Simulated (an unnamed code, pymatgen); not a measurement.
## An unknown phase: cell and symmetry from its lines

A single-phase powder gives the lines below with Cu Kα1 X-rays, λ = 1.54056 Å. It contains Cd and Cu.

Simulated with pymatgen: kinematic powder X-ray diffraction, neutral independent atoms without anomalous dispersion, Lorentz-polarisation factor of an unpolarised beam without monochromator; no thermal factor. Listed are lines of intensity 1 or more between 0° and 80°.

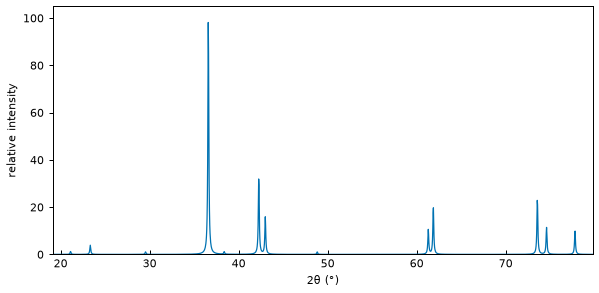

2θ in degrees (relative intensity): 21.115 (1.2), 23.330 (3.9), 29.536 (1.1), 36.592 (100), 38.375 (1.1), 42.261 (33), 42.992 (16), 48.828 (1.1), 61.304 (10), 61.866 (20), 73.556 (24), 74.586 (11), 77.783 (10)

Find the lattice, the cell and the symmetry.

A cell with tetragonal axes accounts for every line: 1/d² = (h² + k²)/a² + l²/c². Least squares over the listed lines gives 1/a² = 0.054757 and 1/c² = 0.014144 Å⁻².

```
2θ (°)  1/d² obs  hkl  1/d² calc
21.115   0.05658  002    0.05658
23.330   0.06890  101    0.06890
29.536   0.10951  110    0.10951
36.592   0.16610  112    0.16609
38.375   0.18205  103    0.18206
42.261   0.21903  200    0.21903
42.992   0.22631  004    0.22631
48.828   0.28793  211    0.28793
61.304   0.43807  220    0.43806
61.866   0.44534  204    0.44534
73.556   0.60415  312    0.60415
74.586   0.61872  116    0.61871
77.783   0.66437  224    0.66437
```

Cell: a = 4.2734 Å, c = 8.4083 Å; volume 153.6 Å³.

All indices obey h+k+l=2n, so the lattice is body-centred (I). The space group sets no further condition on zones or rows. Absences alone leave I4, I-4, I4/m, I422, I4mm, I-4m2, I-42m and I4/mmm; intensities must choose among them.

The lines alone don't give the cell's content. In the model, 2 formula units of Cd3Cu fill the cell, 19.2 Å³ a site, density 8.67 g/cm³.

Structure used (Cd3Cu, I4/mmm (no. 139)):

```
site  atom    x    y    z
  2b    Cd  1/2  1/2    0
  4d    Cd  1/2    0  1/4
  2a    Cu    0    0    0
```

The structure is made up (other elements in a known structure type) and was relaxed with DFT (PBE) in that symmetry; it need not be stable.

Measured cost of the runs behind these results (Cd3Cu), all on 4 threads of Intel Xeon Platinum 8259CL at 2.50GHz (Skylake/Cascade Lake), shared host:

| program | run | level | atoms | k-mesh | cutoff | wall time |
| --- | --- | --- | --- | --- | --- | --- |
| pymatgen | X-ray powder pattern | – | – | – | – | 1.5 s |
| unnamed code | cell relaxation | PBE, spin-polarised | 4 | 9×9×9 | 420 eV | 64 s |

[Logs are printed without paths, hosts, clocks, repeated set-up lines and the standing remarks that a program may print on its own settings, such as how far it seeks lower states.]

[A formula made up here can match a known compound.]
